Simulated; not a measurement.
**BH5S (SMILES [H]B([H])([H])<-S): methods side by side**

BH5S: 7 atoms, total charge 0, spin state singlet. SMILES: `[H]B([H])([H])<-S`. The coordinates come from a GFN2-xTB relaxation.

```xyz
7

B     0.1276   -0.2172   -0.8171
S     0.1341   -0.2313    1.2224
H     0.5062    1.0375    1.4150
H    -1.1544    0.0677    1.4148
H     1.2802   -0.2170   -1.0756
H    -0.4530    0.7796   -1.0818
H    -0.4407   -1.2192   -1.0778
```

Each level gives the energy change with the B1–S2 bond stretched from 2.040 to 3.059 Å (eV). The values are calculated.

```
                        level                    kind  program  value (eV)  less FCI/STO-3G  CPU time (all runs)
    SVWN5/STO-3G (restricted)                     LDA  unnamed        2.14            +0.53                1.3 s
    BHLYP/STO-3G (restricted)           global hybrid  unnamed        1.67            +0.06                  2 s
CAM-B3LYP/STO-3G (restricted)  range-separated hybrid  unnamed        1.75            +0.14                2.3 s
    wB97X/STO-3G (restricted)  range-separated hybrid  unnamed        1.74            +0.13                9.2 s
     CCSD/STO-3G (restricted)   coupled cluster or CI  unnamed        1.60            -0.01               0.24 s
    CCSDT/STO-3G (restricted)   coupled cluster or CI  unnamed        1.61             0.00               0.44 s
   CCSDTQ/STO-3G (restricted)   coupled cluster or CI  unnamed        1.61             0.00                7.8 s
                   FCI/STO-3G      exact in the basis  unnamed        1.61             0.00                 23 s
```

FCI/STO-3G is exact within its basis and frozen core, so for wave-function methods in that basis the difference is their error; functionals converge differently with the basis, so for them it is only a difference. The first shape isn't each level's own minimum. The values span 1.60 to 2.14 eV. All rows use very small basis sets, so even the best lies far from the true value. Times are those of the runs behind each value, whatever else they computed, on shared processors: orders of magnitude only.

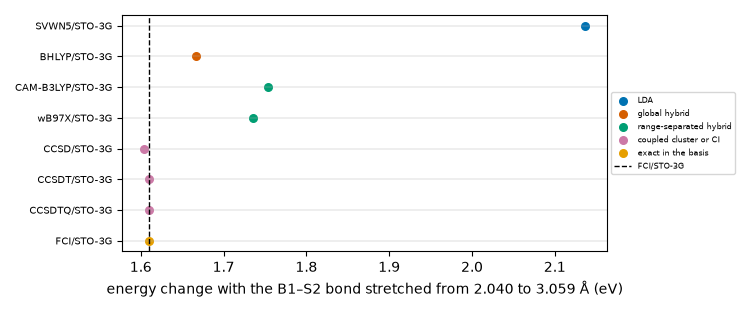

The values of the table, level by level.

Cost: 16 timed runs behind this (inputs of 7 atoms) took 0.12 to 12 s of wall time each (median 1.1 s), on one thread of Arm Neoverse V2. Launch command of the longest: `dft run molecule.yaml --threads 1 --pin off --max-ram 2610MiB --events-out events.jsonl --progress --plain --runs-dir runs`. The hosts were shared, and the program was a development build.
